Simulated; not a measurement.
# PSiTe (SMILES P#[Si][Te]) (doublet): what the fields show

```yaml
atoms:
  - { symbol: P, position_ang: [0.0000, 0.0000, -2.1331] }
  - { symbol: Si, position_ang: [0.0000, 0.0000, -0.0904] }
  - { symbol: Te, position_ang: [0.0000, 0.0000, 2.2235] }
```

Geometry: B3LYP-D3(BJ)/def2-SVP; core potentials replace the inner electrons of Te.

Method: isolated molecule in a Gaussian basis; Kohn-Sham density functional theory, functional PBE0.

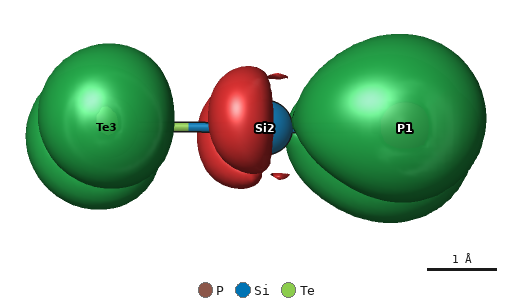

Figure 1. Isosurfaces of the spin density (α minus β) at +0.015 (green) and −0.015 e/Å³ (red), seen from one side.

Q: Which atoms carry the spin?

A: The unpaired spin (1 electron) lies mostly on P1 (about 0.7) and Te3 (about 0.3), in electrons by Hirshfeld's partition.

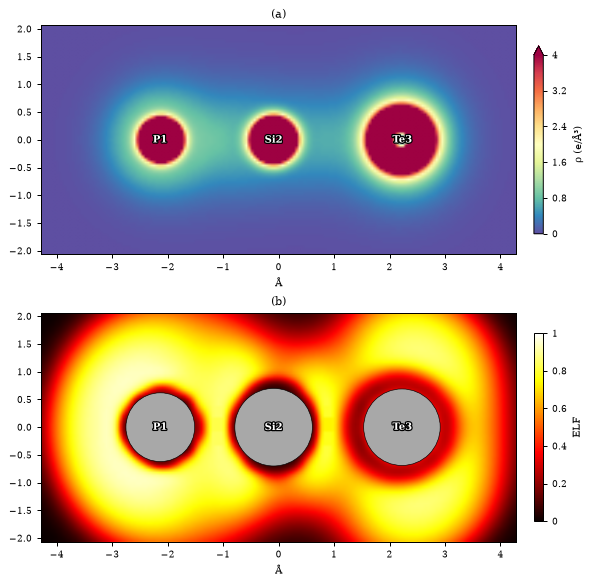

Figure 2. (a) electron density; (b) ELF on a plane that holds the molecular axis. Grey discs cover the atomic cores in the ELF map.

Q: Describe what can be read from this map.

A: The section cuts through P, Si and Te sites.
Si–P (2.04 Å): ρ is about 0.85 e/Å³ halfway; the ELF peaks at about 0.80 between the atoms, as expected for a covalent bond.
Si–Te (2.31 Å): ρ at the midpoint is about 0.68 e/Å³; the ELF peaks at about 0.75 between the atoms.
The ELF also peaks beside Te3 and P1, away from the bonds: non-bonding electrons, paired or unpaired.

Cost: the run behind this (3 atoms in its input) took 39 s of wall time on one thread of AMD EPYC (Zen 3). Launch command: `dft run input.yaml --threads 1 --pin off --max-ram 2610MiB --events-out events.jsonl --progress --plain --runs-dir runs`. The host was shared, and the program was a development build.
